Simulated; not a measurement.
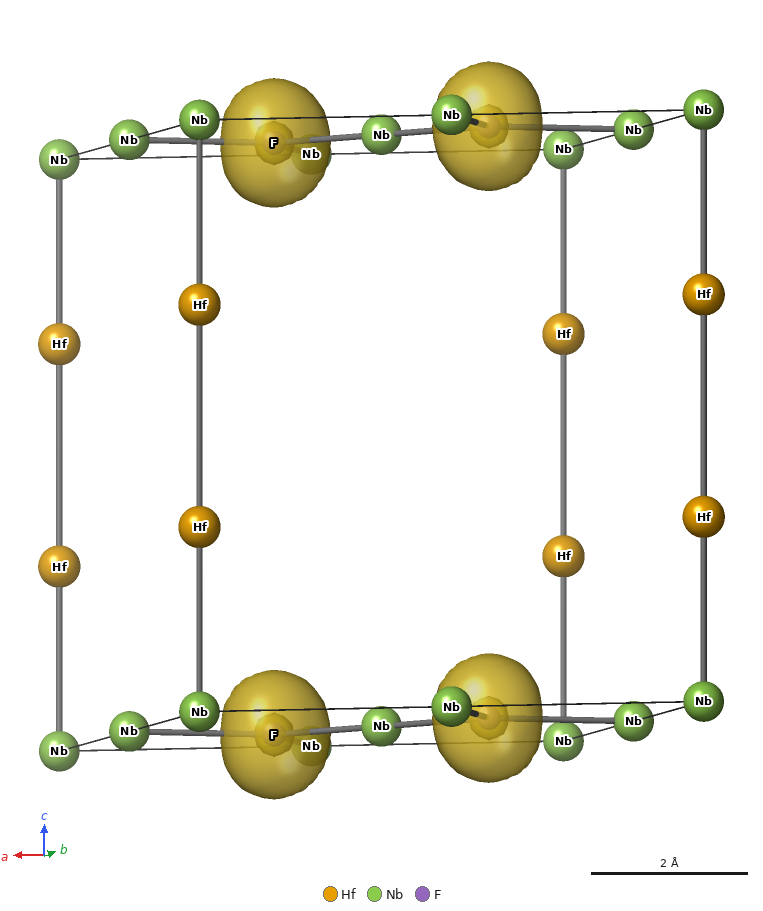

HfNb2F. Isosurface of the ELF at 0.65 (yellow), seen at an oblique angle. Only the valence region is drawn (cores and ρ < 0.01 e/Å³ removed). Sticks mark near contacts.

Space group P6/mmm; a structure generated by program, which may or may not match a known phase.

The calculation used DFT PBE, scalar-relativistic, plane waves, PAW.

Core electrons are frozen (PAW), and the valence fields are smoothed inside the atomic spheres.

> Where are the electrons localised?

The surface consists of two regions wrapped around F (the valence shell of each), counted in one cell of 8 atoms. Regions shared between cells count once.

Values along some short contacts:
Nb–F (1.94 Å): the ELF peaks at about 0.85 in the valence shell of F, 0.5 Å from its nucleus, and drops to about 0.15 between the two atoms (no shared electron pair shows on this line). Hf–Nb (2.39 Å): the ELF is about 0.25 at the midpoint: no localised pair shows between them.

Timing: the PBE single point behind this (8 atoms in its input) took 2 min (wall time) on one thread of AMD EPYC 9R45 (Zen 5), with a peak memory of 1.7 GiB. The host was shared, and the program was a development build.
